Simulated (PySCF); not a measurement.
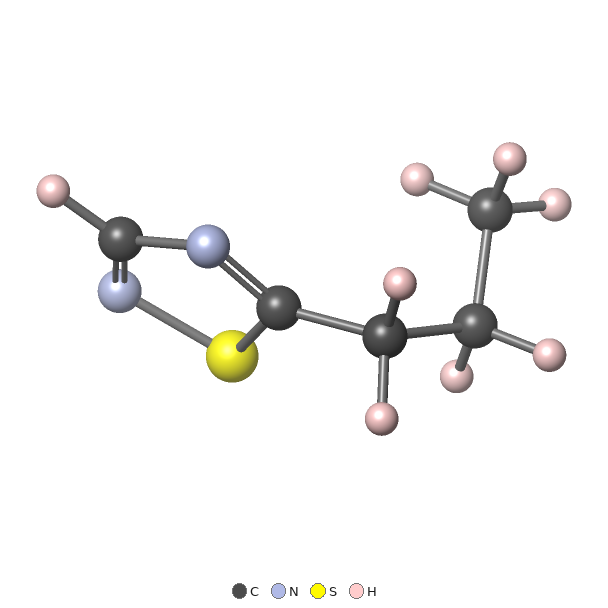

The geometry was computed by an optimisation with GFN2-xTB. No frequency run is at hand to confirm it as a minimum. Method: PBE0/def2-SVPD, gas phase (PySCF 2.14.0). Excitations: vertical, linear response.

> Estimate the brightest of the 6 lowest singlets.

5.69 eV.

> Estimate the lowest vertical singlet excitation.

5.18 eV.

> Give the HOMO energy (Kohn–Sham orbital) at this level.

−7.75 eV.

> Give the dipole moment at this level.

2.44 D.

Run time: the TDDFT PBE0/def2-SVPD run behind this (16 atoms in its input) took 46 s (wall time) on one thread of Arm Neoverse V1, with a peak memory of 0.95 GiB. The host was shared with other jobs, which can slow a run.
